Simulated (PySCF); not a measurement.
**C4H7FO4: runs on many settings**

Aim: see how C4H7FO4 (`OCC1(F)OCOCO1`) answers to the choice of functional, basis, grid and SCF options.

Computed with PySCF 2.14.0, with density-fitted response routines of our own, on a single molecule, in the gas phase or a continuum. Atoms are numbered from 0 throughout.

## 1. The molecule as given

16 atoms, charge 0, multiplicity 1; geometry from: GFN2-xTB.

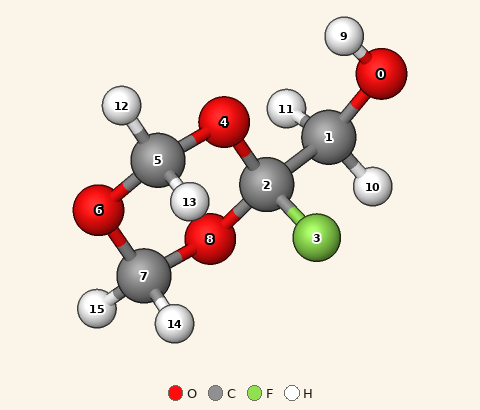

The starting geometry (oxygen red, carbon grey, fluorine green, hydrogen white), atoms numbered.

## 2. Indirect couplings: X3LYP/ANO-RCC-VDZP

The job: settings as JSON, then the geometry in Å.

```
{"job": {"kind": "j", "xc": "X3LYP", "basis": "ANO-RCC-VDZP", "scf": {"max_cycle": 81}}, "charge": 0, "multiplicity": 1}
O      2.782279    -0.296027     0.547480
C      1.731581    -1.041783     0.023807
C      0.367473    -0.376385     0.255570
F      0.061504    -0.407183     1.618696
O      0.443872     0.949229    -0.118410
C     -0.819807     1.582035    -0.085347
O     -1.757049     0.881898    -0.842890
C     -1.858350    -0.428418    -0.376029
O     -0.604535    -1.084227    -0.407071
H      2.695885     0.617130     0.245321
H      1.730218    -2.010829     0.525128
H      1.825302    -1.190667    -1.060613
H     -0.686732     2.563707    -0.540318
H     -1.153600     1.673173     0.963535
H     -2.255376    -0.445695     0.654434
H     -2.510264    -0.977012    -1.055655
```

Level: X3LYP/ANO-RCC-VDZP indirect spin-spin coupling, non-relativistic, gas phase.

Command:

```console
OMP_NUM_THREADS=1 python probes_run.py task.json out
```

This one command runs all jobs of the session in turn.

Output:

```text
final grid: 138872 points
cycle   1  E = -557.0647501905  dE =  1.727e+00  |g| = 1.212e+00  |ddm| = 5.646e+00
cycle   2  E = -556.7105240474  dE =  3.542e-01  |g| = 1.860e+00  |ddm| = 2.185e+00
cycle   3  E = -557.3297140039  dE = -6.192e-01  |g| = 1.094e-01  |ddm| = 1.360e+00
cycle   4  E = -557.3310767923  dE = -1.363e-03  |g| = 7.339e-02  |ddm| = 1.459e-01
cycle   5  E = -557.3320606488  dE = -9.839e-04  |g| = 1.308e-02  |ddm| = 6.367e-02
cycle   6  E = -557.3320880061  dE = -2.736e-05  |g| = 5.074e-03  |ddm| = 1.286e-02
cycle   7  E = -557.3320928036  dE = -4.797e-06  |g| = 8.409e-04  |ddm| = 4.089e-03
cycle   8  E = -557.3320929169  dE = -1.133e-07  |g| = 3.258e-04  |ddm| = 9.133e-04
cycle   9  E = -557.3320929388  dE = -2.184e-08  |g| = 6.803e-05  |ddm| = 3.499e-04
cycle  10  E = -557.3320929397  dE = -9.527e-10  |g| = 2.418e-05  |ddm| = 8.674e-05
converged SCF energy = -557.3320929397

Indirect spin-spin couplings (Hz)
  i      j    bonds     total        FC       PSO       DSO        SD
  0 O    3 F    3      0.090    -0.504     0.373    -0.015     0.235
  0 O    9 H    1    -32.254   -21.685   -10.103    -0.466         -
  0 O   10 H    2    -14.578   -13.854    -0.795     0.071         -
  0 O   11 H    2     -5.142    -4.650    -0.633     0.141         -
  1 C    3 F    2     32.985    33.600    -1.647     0.171     0.861
  1 C    9 H    2     -2.888    -2.980     0.487    -0.394         -
  1 C   10 H    1    128.355   127.154     0.022     1.179         -
  1 C   11 H    1    123.119   121.849     0.083     1.187         -
  1 C   12 H    4     -0.156    -0.077     0.241    -0.320         -
  2 C    3 F    1   -174.926  -176.121   -13.443     1.498    13.140
  2 C    9 H    3      2.884     2.876    -0.375     0.384         -
  2 C   10 H    2     -6.152    -6.329    -0.199     0.377         -
  2 C   11 H    2     -1.347    -1.581    -0.190     0.424         -
  2 C   12 H    3      7.955     8.094     0.302    -0.441         -
  2 C   13 H    3      1.322     1.363    -0.222     0.180         -
  2 C   14 H    3      1.193     1.233    -0.209     0.169         -
  2 C   15 H    3      8.103     8.240     0.309    -0.445         -
  3 F    4 O    2    -22.892   -20.849     3.006    -0.080    -4.970
  3 F    5 C    3      5.328     5.653    -0.272     0.142    -0.195
  3 F    6 O    4     -2.389    -1.757    -0.872     0.087     0.153
  3 F    7 C    3      5.349     5.706    -0.335     0.135    -0.158
  3 F    8 O    2    -22.982   -20.396     2.456    -0.066    -4.976
  3 F    9 H    4      0.190    -0.004     0.852    -0.329    -0.329
  3 F   10 H    3     10.243     9.702     0.551     0.642    -0.653
  3 F   11 H    3     33.727    34.746     0.907    -1.787    -0.138
  3 F   12 H    4     -0.454    -0.011     1.144    -1.438    -0.149
  3 F   13 H    4      1.529     0.952    -0.766     1.706    -0.364
  3 F   14 H    4      1.289     0.772    -0.776     1.660    -0.367
  3 F   15 H    4     -0.616    -0.108     1.082    -1.450    -0.140
  4 O    9 H    4      0.929     1.134     0.266    -0.471         -
  4 O   10 H    3     -6.165    -6.294    -0.092     0.220         -
  4 O   11 H    3     -0.303    -0.148    -0.072    -0.083         -
  4 O   12 H    2    -15.054   -14.830    -0.167    -0.056         -
  4 O   13 H    2     -3.645    -3.532    -0.081    -0.032         -
  4 O   14 H    4     -0.681    -0.609    -0.169     0.097         -
  5 C   10 H    4      0.982     1.113     0.275    -0.406         -
  5 C   11 H    4     -0.320    -0.240     0.179    -0.259         -
  5 C   12 H    1    145.653   144.696    -0.260     1.217         -
  5 C   13 H    1    147.172   146.183    -0.347     1.336         -
  5 C   14 H    3      2.258     2.241    -0.126     0.143         -
  5 C   15 H    3      9.045     9.246     0.367    -0.569         -
  6 O   12 H    2    -14.401   -14.304    -0.107     0.010         -
  6 O   13 H    2     -3.397    -3.369    -0.070     0.042         -
  6 O   14 H    2     -3.423    -3.393    -0.073     0.042         -
  6 O   15 H    2    -14.420   -14.321    -0.111     0.012         -
  7 C    9 H    5     -0.182    -0.094     0.184    -0.272         -
  7 C   10 H    4     -0.296    -0.205     0.184    -0.275         -
  7 C   11 H    4     -0.276    -0.206     0.158    -0.227         -
  7 C   12 H    3      8.892     9.094     0.367    -0.569         -
  7 C   13 H    3      2.311     2.289    -0.125     0.146         -
  7 C   14 H    1    146.954   145.966    -0.337     1.325         -
  7 C   15 H    1    146.256   145.307    -0.257     1.206         -
  8 O    9 H    4      0.420     0.298    -0.026     0.149         -
  8 O   10 H    3     -0.225    -0.121     0.000    -0.105         -
  8 O   11 H    3     -1.440    -1.259     0.006    -0.186         -
  8 O   13 H    4     -0.641    -0.568    -0.173     0.100         -
  8 O   14 H    2     -3.715    -3.595    -0.100    -0.020         -
  8 O   15 H    2    -15.656   -15.425    -0.183    -0.048         -
  9 H   10 H    3     14.668    15.705     3.198    -4.234         -
  9 H   11 H    3     -0.490    -0.329     0.777    -0.938         -
  9 H   14 H    6     -0.281     0.010     0.816    -1.107         -
  9 H   15 H    6     -0.323    -0.003     0.902    -1.223         -
 10 H   11 H    2    -16.551   -16.309     1.450    -1.692         -
 10 H   12 H    5     -0.237     0.192     1.217    -1.646         -
 10 H   13 H    5     -0.391    -0.043     0.993    -1.340         -
 10 H   15 H    5     -0.212     0.013     0.756    -0.981         -
 11 H   12 H    5     -0.254    -0.024     0.690    -0.920         -
 11 H   13 H    5     -0.247     0.145     1.164    -1.556         -
 11 H   14 H    5     -0.171     0.179     1.098    -1.449         -
 11 H   15 H    5     -0.192    -0.037     0.531    -0.686         -
 12 H   13 H    2    -11.175   -10.842     1.433    -1.766         -
 12 H   14 H    4     -1.158    -0.642     1.336    -1.852         -
 13 H   14 H    4      0.758     0.137    -1.538     2.160         -
 13 H   15 H    4     -1.159    -0.640     1.340    -1.858         -
 14 H   15 H    2    -11.122   -10.782     1.454    -1.794         -
```

Run time: 41 s. Hardware: 1 thread of Arm Neoverse V1, shared host; peak memory 0.81 GiB.

The cap on cycles was not reached: the SCF converged in 10 cycles.

The basis is not made for couplings: without tight functions at the nuclei these values are rough.

Couplings of 1 Hz or more, nine at most for each number of bonds, with means over like pairs (isotopes 13C, 19F, 1H, 17O):

```
   pair  bonds  J (Hz)  Fermi contact (Hz)  dihedral (°)
  C2–F3      1  -174.9              -176.1             –
 C5–H13      1   147.1               146.1             –
 C5–H12      1   146.0               145.0             –
 C1–H10      1   125.7               124.5             –
  O0–H9      1   -32.3               -21.7             –
  C1–F3      2    33.0                33.6             –
  F3–O4      2   -22.9               -20.6             –
H10–H11      2   -16.6               -16.3             –
 O4–H12      2   -15.4               -15.1             –
 O6–H12      2   -14.4               -14.3             –
H12–H13      2   -11.1               -10.8             –
 O0–H10      2    -9.9                -9.3             –
 C2–H10      2    -3.7                -4.0             –
 O4–H13      2    -3.7                -3.6             –
 F3–H10      3    22.0                22.2             –
 C5–H15      3     9.0                 9.2          -174
 C2–H12      3     8.0                 8.2          -171
 H9–H10      3     7.1                 7.7             –
  F3–C5      3     5.3                 5.7           -69
 O4–H10      3    -3.8                -3.8             –
  C2–H9      3     2.9                 2.9           -50
 C5–H14      3     2.3                 2.3            65
 C2–H13      3     1.3                 1.3            69
  F3–O6      4    -2.4                -1.8             –
 F3–H13      4     1.4                 0.9             –
H12–H14      4    -1.2                -0.6             –
```

The spin-dipole term was solved for some atoms only; pairs without it lack that part.

The response was solved for the nuclei of F, H alone, so couplings that need other nuclei can be missing.

Quadrupole couplings from the field gradients of the same density:

```csv
atom,isotope,eQq/h (MHz),η
O0,17O,11.3,0.92
O6,17O,10.9,0.93
O8,17O,10.9,0.97
O4,17O,10.9,0.94
```

## 3. Shielding tensors: PBE0/def2-SVP

The job, as its differences from that of step 2:

```diff
@@ -1,2 +1,2 @@
-{"job": {"kind": "j", "xc": "X3LYP", "basis": "ANO-RCC-VDZP", "scf": {"max_cycle": 81}}, "charge": 0, "multiplicity": 1}
+{"job": {"kind": "nmr", "xc": "PBE0", "basis": "def2-SVP", "pop": false}, "charge": 0, "multiplicity": 1}
 O      2.782279    -0.296027     0.547480
```

Method: GIAO PBE0/def2-SVP NMR shielding, non-relativistic, gas phase.

Output:

```text
coarse grid: 14120 points
cycle   1  E = -556.0202749231  dE =  1.650e+00  |g| = 1.141e+00  |ddm| = 4.191e+00
cycle   2  E = -555.8123330811  dE =  2.079e-01  |g| = 1.576e+00  |ddm| = 2.130e+00
cycle   3  E = -556.2509881019  dE = -4.387e-01  |g| = 9.190e-02  |ddm| = 1.297e+00
cycle   4  E = -556.2520886441  dE = -1.101e-03  |g| = 5.664e-02  |ddm| = 1.271e-01
cycle   5  E = -556.2526755867  dE = -5.869e-04  |g| = 1.046e-02  |ddm| = 5.074e-02
cycle   6  E = -556.2526928587  dE = -1.727e-05  |g| = 3.720e-03  |ddm| = 1.059e-02
cycle   7  E = -556.2526954902  dE = -2.631e-06  |g| = 5.790e-04  |ddm| = 3.196e-03
final grid: 138872 points
cycle   8  E = -556.3529210867  dE = -3.765e-05  |g| = 1.434e-02  |ddm| = 3.739e-02
cycle   9  E = -556.3528912487  dE =  2.984e-05  |g| = 1.935e-02  |ddm| = 2.375e-02
cycle  10  E = -556.3529593062  dE = -6.806e-05  |g| = 7.003e-04  |ddm| = 1.383e-02
cycle  11  E = -556.3529594083  dE = -1.021e-07  |g| = 2.040e-04  |ddm| = 8.135e-04
cycle  12  E = -556.3529594163  dE = -7.944e-09  |g| = 6.015e-05  |ddm| = 2.209e-04
cycle  13  E = -556.3529594169  dE = -6.210e-10  |g| = 1.835e-05  |ddm| = 6.709e-05
converged SCF energy = -556.3529594169

GIAO shielding tensors (ppm)
atom      isotropic    diamagn.    paramagn.     s11        s22        s33       span
  0 O      337.689     384.651     -46.961    301.282    325.831    385.954     84.672
  1 C      129.749     247.490    -117.741    107.517    124.463    157.266     49.749
  2 C       76.244     250.922    -174.678     62.457     70.538     95.737     33.280
  3 F      316.165     475.699    -159.534    202.487    354.674    391.335    188.848
  4 O      237.798     401.205    -163.407    183.529    226.751    303.116    119.587
  5 C      111.169     243.513    -132.344     88.569    110.365    134.573     46.004
  6 O      262.037     395.589    -133.552    204.068    241.438    340.605    136.538
  7 C      111.653     243.110    -131.456     89.901    110.535    134.524     44.623
  8 O      233.151     399.398    -166.247    181.212    220.854    297.388    116.176
  9 H       30.967      33.180      -2.213     20.477     30.583     41.842     21.364
 10 H       27.911      28.973      -1.062     24.330     28.242     31.162      6.832
 11 H       28.071      30.901      -2.830     23.464     28.740     32.009      8.546
 12 H       26.834      28.991      -2.157     22.471     25.932     32.099      9.627
 13 H       26.216      30.601      -4.385     22.084     25.868     30.698      8.614
 14 H       26.271      30.198      -3.927     22.090     25.892     30.831      8.741
 15 H       26.898      28.407      -1.509     22.609     25.760     32.324      9.715
```

Run time: 26 s. Hardware: 1 thread of Arm Neoverse V1, shared host; peak memory 0.75 GiB.

The references, computed at this level on geometries of the same kind, shield at (ppm): 1H TMS 31.81, 13C TMS 196.2, 19F CFCl3 208.9, 17O H2O 344.6. Their shielding less the atom's gives the shift. The references are single molecules in the gas phase, so shifts against H2O, NH3, PH3, H3PO4 or CFCl3 are not on the usual liquid scales and can be off by tens of ppm. Atoms listed in one row are averaged.

| atoms | environment | σ (ppm) | δ (ppm) |
| --- | --- | --- | --- |
| C2 | sp3 carbon bearing two oxygens | 76.2 | 119.9 |
| C5, C7 | sp3 carbon bearing two oxygens | 111.4 | 84.7 |
| C1 | sp3 CH2 bonded to O | 129.7 | 66.4 |
| H13, H14 | hydrogen on an sp3 carbon bearing two oxygens | 26.24 | 5.56 |
| H12, H15 | hydrogen on an sp3 carbon bearing two oxygens | 26.87 | 4.94 |
| H10, H11 | hydrogen on an sp3 CH2 bonded to O | 27.99 | 3.82 |
| H9 | hydrogen on an alcohol oxygen | 30.97 | 0.84 |
| O4, O8 | ether oxygen | 235.5 | 109.1 |
| O6 | ether oxygen | 262.0 | 82.6 |
| O0 | alcohol oxygen | 337.7 | 6.9 |
| F3 | fluorine on an sp3 carbon | 316.2 | -107.3 |

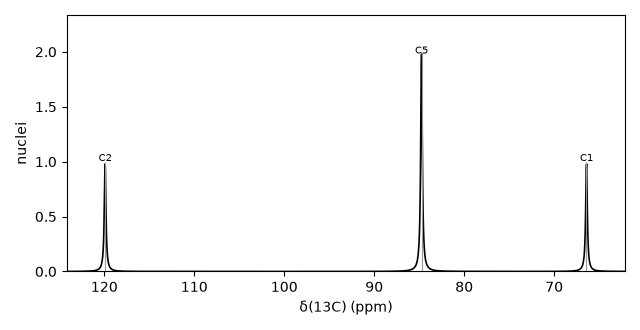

13C lines at the computed shifts, without couplings. Lines are broadened to a width of 0.21 ppm (Lorentzian).

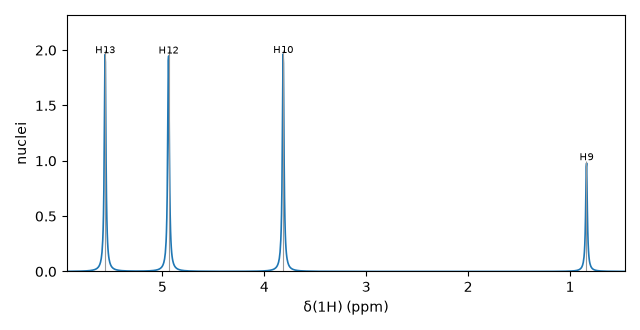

1H lines at the computed shifts, without couplings. Lines are broadened to a width of 0.02 ppm (Lorentzian).

Ring of atoms C2, O4, C5, O6, C7, O8: NICS(0) -2.0, NICS(1) -0.7, NICS(1)zz 3.7 ppm (means of both faces).

Orbitals, density, ELF and potential are computed afterwards from the orbital file.

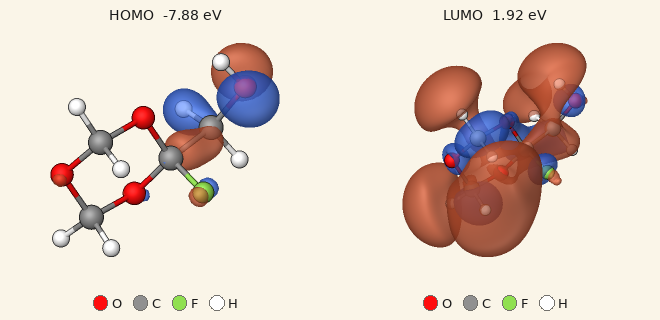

Frontier orbitals at PBE0/def2-SVP; each surface holds 70 % of the orbital's density, blue and red mark the sign.

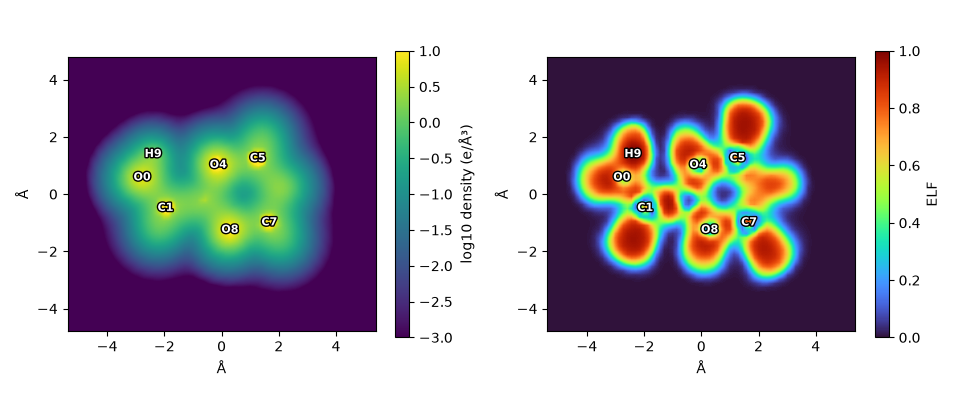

Density (left) and ELF (right) in a plane through or near 7 of the atoms.

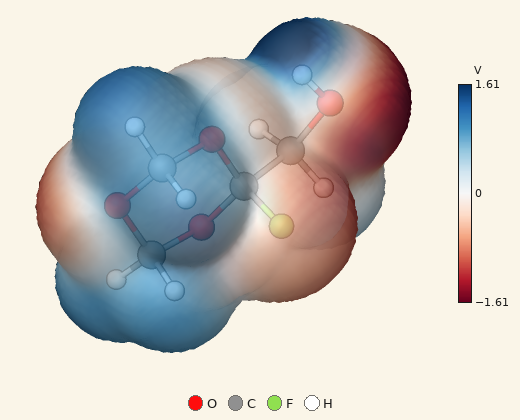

Electrostatic potential on the surface of density 0.002 e/bohr³; red is low, blue high. It runs from -1.61 V near O0 to 1.60 V near H9.

## 4. Nuclear shieldings: PBE0/pcSseg-1

The job, as its differences from that of step 3:

```diff
@@ -1,2 +1,2 @@
-{"job": {"kind": "nmr", "xc": "PBE0", "basis": "def2-SVP", "pop": false}, "charge": 0, "multiplicity": 1}
+{"job": {"kind": "nmr", "xc": "PBE0", "basis": "pcSseg-1", "pop": false}, "charge": 0, "multiplicity": 1}
 O      2.782279    -0.296027     0.547480
```

With the program's defaults for keys left out, this is: GIAO PBE0/pcSseg-1 NMR shielding, non-relativistic, gas phase.

Output:

```text
coarse grid: 14120 points
cycle   1  E = -556.3902723295  dE =  1.708e+00  |g| = 1.155e+00  |ddm| = 3.495e+00
cycle   2  E = -556.1798354379  dE =  2.104e-01  |g| = 1.620e+00  |ddm| = 1.589e+00
cycle   3  E = -556.6132494488  dE = -4.334e-01  |g| = 9.213e-02  |ddm| = 1.003e+00
cycle   4  E = -556.6142472045  dE = -9.978e-04  |g| = 5.926e-02  |ddm| = 1.013e-01
cycle   5  E = -556.6148465208  dE = -5.993e-04  |g| = 1.152e-02  |ddm| = 4.277e-02
cycle   6  E = -556.6148659930  dE = -1.947e-05  |g| = 3.991e-03  |ddm| = 8.790e-03
cycle   7  E = -556.6148688012  dE = -2.808e-06  |g| = 6.454e-04  |ddm| = 2.663e-03
final grid: 138872 points
cycle   8  E = -556.7169554282  dE = -4.277e-05  |g| = 1.619e-02  |ddm| = 2.988e-02
cycle   9  E = -556.7169177665  dE =  3.766e-05  |g| = 2.210e-02  |ddm| = 1.977e-02
cycle  10  E = -556.7169994067  dE = -8.164e-05  |g| = 8.370e-04  |ddm| = 1.177e-02
cycle  11  E = -556.7169995424  dE = -1.357e-07  |g| = 2.555e-04  |ddm| = 7.781e-04
cycle  12  E = -556.7169995536  dE = -1.126e-08  |g| = 7.952e-05  |ddm| = 2.152e-04
cycle  13  E = -556.7169995545  dE = -9.184e-10  |g| = 2.028e-05  |ddm| = 5.658e-05
converged SCF energy = -556.7169995545

GIAO shielding tensors (ppm)
atom      isotropic    diamagn.    paramagn.     s11        s22        s33       span
  0 O      327.668     385.951     -58.283    290.978    312.476    379.550     88.572
  1 C      115.640     242.600    -126.960     94.540    109.753    142.628     48.088
  2 C       63.698     246.284    -182.586     52.141     56.473     82.479     30.338
  3 F      295.794     478.248    -182.454    173.706    333.137    380.539    206.834
  4 O      215.537     402.451    -186.915    157.625    201.693    287.293    129.667
  5 C       95.771     242.202    -146.431     74.640     92.574    120.099     45.459
  6 O      242.744     395.670    -152.926    176.484    219.751    331.996    155.512
  7 C       96.461     242.047    -145.586     76.226     92.840    120.318     44.093
  8 O      210.725     400.396    -189.670    156.820    196.075    279.281    122.461
  9 H       30.435      32.144      -1.710     19.956     30.228     41.120     21.164
 10 H       27.661      27.727      -0.065     24.004     27.970     31.011      7.008
 11 H       27.783      29.221      -1.438     23.027     28.491     31.830      8.802
 12 H       26.461      28.093      -1.632     22.102     25.664     31.618      9.516
 13 H       25.947      29.407      -3.460     21.625     25.641     30.573      8.948
 14 H       25.984      29.133      -3.148     21.638     25.621     30.694      9.056
 15 H       26.522      27.689      -1.167     22.235     25.452     31.879      9.643
```

Wall time 26 s (1 thread of Arm Neoverse V1, shared host); peak memory 0.86 GiB.

Key values: δ C2 123.2, C5 90.8, C1 71.3, O4 122.9, H13 5.75, H12 5.23 ppm (means over like atoms).

(Part 1 of 2 ends here.)
